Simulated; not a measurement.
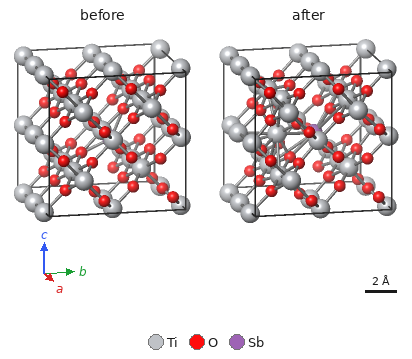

The structure of a defect cell of composition Ti24O46Sb before (left) and after (right) a relaxation, at one scale.

Style: ball-and-stick. Shown: the cell of the calculation, reduced to other axes (origin shifted), slightly off an axis. Lengths and directions refer to the drawn axes.

Method: DFT, PBEsol, PAW, plane waves. Set-up: plane-wave cutoff 420 eV; k-point mesh 1 × 1 × 1; mesh shifted by (0.25, 0.25, 0.25); collinear spin; atoms relaxed in a fixed cell; force threshold 0.03 eV/Å; at most 80 steps.

Q: What changed between the two?

A: The atom that moves furthest is a Ti atom (2.14 Å roughly along −b). By element the largest moves are Ti 2.14 Å, Sb 1.15 Å, O 0.37 Å. The cell stays as it was. Near-neighbour distances that change, for instance: O–Ti 4.048 → 1.976 Å, Ti–Ti 4.576 → 2.574 Å, O–Ti 1.985 → 3.931 Å, O–Ti 4.066 → 2.133 Å. New bonds form, among them: O–Sb (2.74 → 2.02 Å), O–Sb (2.97 → 2.03 Å), O–Ti (3.47 → 1.92 Å), O–Ti (4.05 → 1.98 Å). Bonds break, among them: O–Ti (1.99 → 3.93 Å), O–Ti (2.01 → 3.42 Å). Bond angles that change, for instance: O–Ti–Sb 177.4° → 71.7°, Ti–Sb–Ti 76.6° → 122.8°, Ti–Sb–Ti 129.2° → 83.1°. After 22 geometry steps the energy has fallen by 15.333 eV per cell of the calculation. The largest force component goes from 16 to 0.018 eV/Å. The program noted that the starting moments weren't kept.

The PBEsol relaxation behind this (71 atoms in its input) needed 45 s on one NVIDIA GB200 GPU, with 8 threads of Arm Neoverse V2. The command was `dft run in.yaml --threads 8 --pin off --max-ram 118750MiB --runs-dir r --events-out ev --progress --plain --backend cuda --devices 0, --max-vram 170GiB`. The host was shared, and the program was a development build.
